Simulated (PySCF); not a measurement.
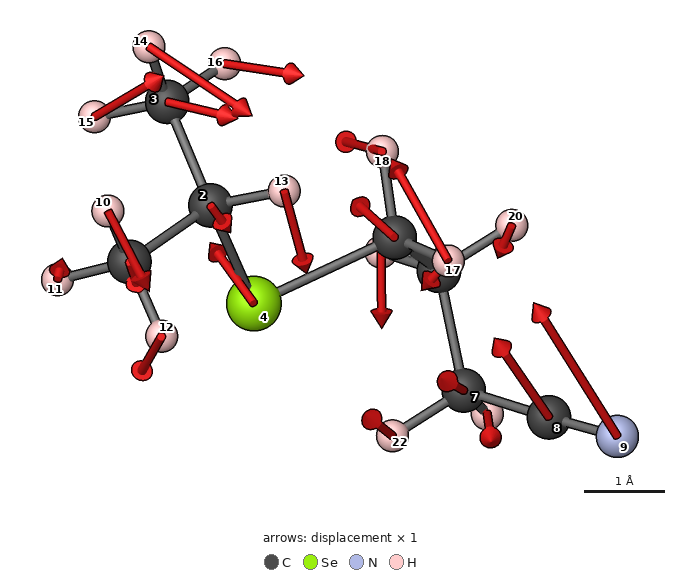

A relaxation of C7H13NSe. The starting structure is drawn; red arrows show the displacements, at their true length. The two geometries are superimposed by the best rigid fit.

Style: ball-and-stick. Shown from a free direction.

The start comes from GFN2-xTB.

The calculation used PySCF, PBE0-D3(BJ)/def2-SVP geometry optimisation, gas phase. 

> Describe the change and its energy.

The energy falls by 4.14 kcal/mol in 14 geometry steps. The largest force component goes from 1.3 to 0.022 eV/Å. The largest move after the best rigid fit is that of the N atom, 2.44 Å. Largest moves by element: N 2.44 Å, H 1.98 Å, C 1.69 Å, Se 1.27 Å. Some distances before and after: C–Se 1.984 → 1.958 Å, C–Se 1.997 → 1.978 Å, C–C 1.440 → 1.458 Å, C–N 1.143 → 1.158 Å. Bond angles that change, for instance: H–C–H 109.4° → 107.0°, C–C–C 111.9° → 114.3°, C–Se–C 97.0° → 99.3°. Among other motions, groups turn about C–Se by about 95°.

The PBE0-D3(BJ)/def2-SVP geometry optimisation behind this (22 atoms in its input) took 9.1 min (wall time) on one thread (processor not recorded).
